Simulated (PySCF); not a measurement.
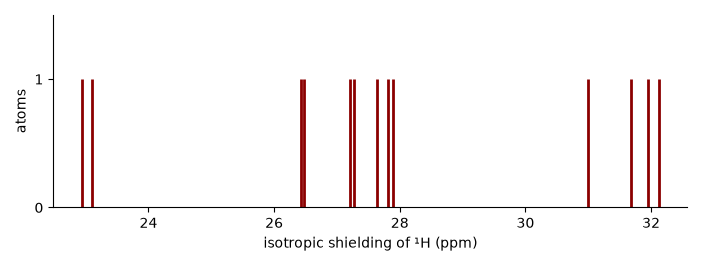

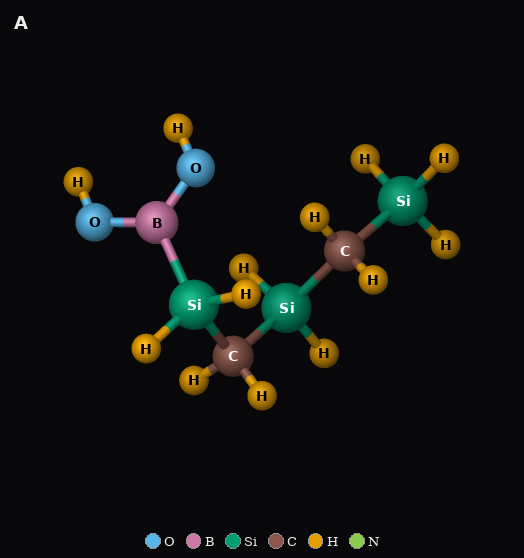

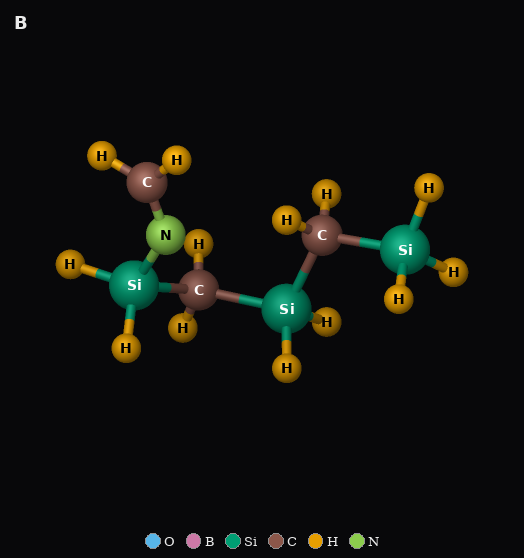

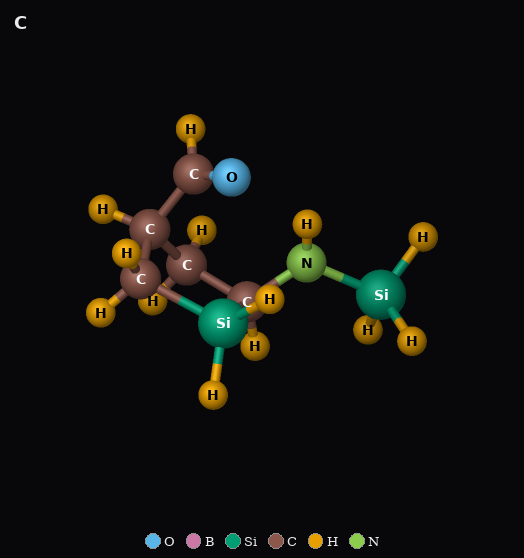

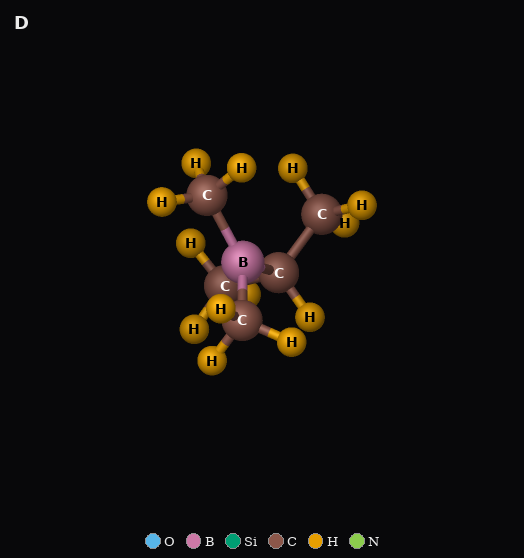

The sticks are computed shieldings of one of the molecules, for one fixed geometry (GFN2-xTB) with near-equal lines merged to their mean. Low shielding means a high chemical shift. Method: GIAO PBE0/pcSseg-1 NMR shielding, non-relativistic, gas phase (PySCF 2.14.0).

> Which molecule gives this pattern?

B, `C=N[SiH2]C[SiH2]C[SiH3]`. Its 13 H atoms give lines at 22.94, 23.09, 26.42, 26.48, 27.20, 27.27, 27.64, 27.81, 27.88, 30.99, 31.69, 31.96, 32.12 ppm.

The geometry is semi-empirical. Around B, Si such bond lengths and angles can be off by a tenth of an ångström or more and by several degrees, and values that hang on the shape move with them.

Run times: 4 timed runs behind this (PBE0/pcSseg-1 NMR shielding; inputs of 19 to 22 atoms) needed 27 s to 1.7 min of wall time each, on one thread of Arm Neoverse N1 or Arm Neoverse V1. The hosts were shared, so the times are rough.
